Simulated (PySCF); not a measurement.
C2H7NSSi2 (SMILES C#C[SiH2]S[SiH2]N)

Input file:

```
{"job": {"kind": "uv", "xc": "PBE0", "basis": "def2-SVPD", "nstates": 8, "ntriplets": 3}, "charge": 0, "multiplicity": 1}
C      2.944632     1.022737     0.365884
C      2.378423     0.089812    -0.139270
Si     1.435400    -1.272335    -0.958308
S     -0.470679    -0.519363    -1.598457
Si    -1.395573     0.120081     0.234586
N     -2.943781     0.611976    -0.300189
H      3.454392     1.828501     0.811424
H      1.231377    -2.354244     0.001731
H      2.079799    -1.670708    -2.199573
H     -0.532066     1.142520     0.824867
H     -1.552098    -1.019744     1.129905
H     -3.576076     1.074246     0.329933
H     -3.058138     0.947008    -1.242758
```

Command:

```sh
OMP_NUM_THREADS=1 python probes_run.py task.json out
```

Geometry: GFN2-xTB.

Theory: PBE0/def2-SVPD, SCF density, gas phase (PySCF 2.14.0).

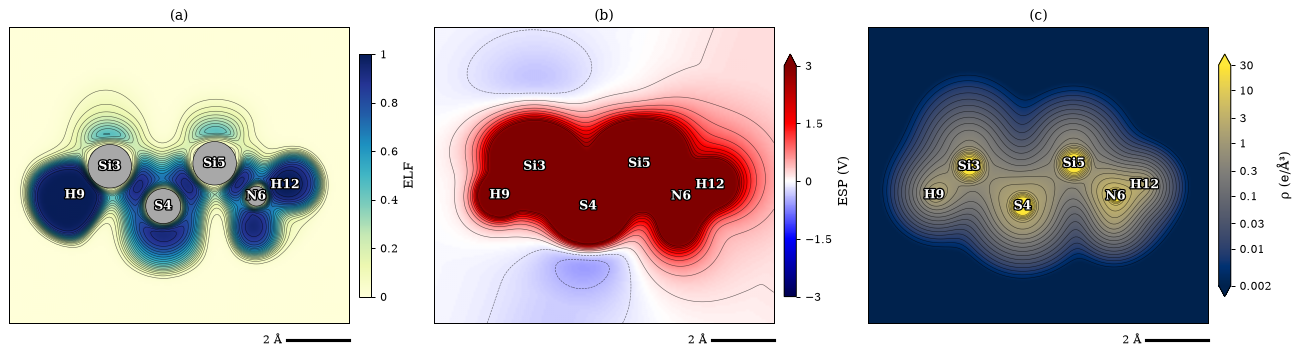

Figure 1. (a) electron localisation function; (b) molecular electrostatic potential; (c) total electron density on the plane of atoms S4, Si5 and N6. Grey discs cover the atomic cores in the ELF map.

> What does the map show?

- The section cuts through Si, S, N and H sites.
- Si–N (1.71 Å): ρ at the midpoint is about 1.1 e/Å³; the ELF peaks at about 0.90 between the atoms (a polar covalent bond).
- Si–S (2.15 Å): ρ at the midpoint is about 0.79 e/Å³; the ELF peaks at about 0.90 between the atoms: localised, covalent bonding.
- N–H (1.01 Å): the density is about 2.8 e/Å³ at the midpoint; the ELF climbs to about 1 towards the hydrogen, as it does in any bond to H; an ordinary covalent bond to hydrogen.
- Si–H (1.45 Å): the density is about 0.82 e/Å³ at the midpoint; the ELF climbs to about 1 towards the hydrogen.
- The ELF also peaks beside S4, away from the bonds: lone-pair regions.
- In this plane, outside the dense part of the molecule, the potential is most negative (−0.6 V) near S4.

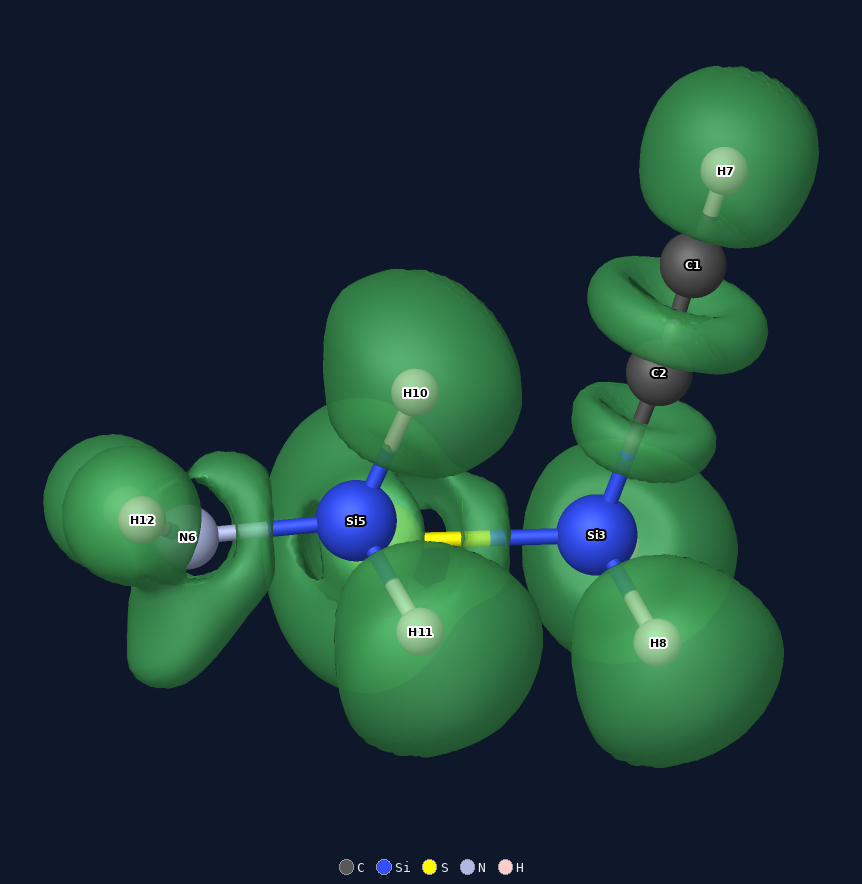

Figure 2. Isosurface of the electron localisation function at 0.8 (green), seen at a tilt. Only the valence region is drawn (cores and ρ < 0.01 e/Å³ removed).

> Describe the localisation domains.

The surface consists of one region between bonded C–C atoms (shared pairs), one region between bonded C–Si atoms (shared pairs), five regions around hydrogen nuclei, one region on S in which the atom's valence shell and bonds are merged and one joined region spread over several atoms (H, N), in which their bonds and any lone pairs are merged. Profiles from the grid: C–C (1.20 Å): the ELF peaks at about 0.85 between the atoms: a multiple bond.

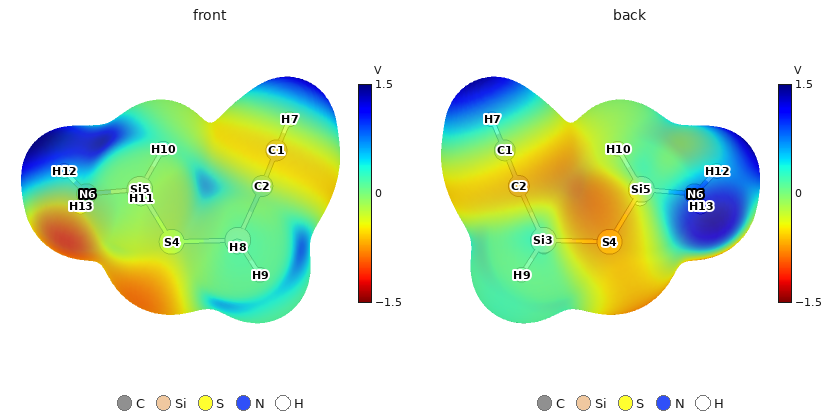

Figure 3. The electrostatic potential painted on the density surface at 0.001 e/bohr³, seen from the front and from behind; the colour scale runs from red (negative) to blue (positive).

> Describe the electrostatic potential map.

The most negative region (about −1.0 V) lies over N6, the most positive (about +1.4 V) over H12. N6 is a likely acceptor of a hydrogen bond.

> What dipole moment does the calculation give?

Its dipole moment is 1.80 D.

Time and hardware: the TDDFT PBE0/def2-SVPD run behind this (13 atoms in its input) took 96 s (wall time) on one thread of Intel Xeon at 2.5 GHz, with a peak memory of 0.78 GiB. The host was shared with other jobs.
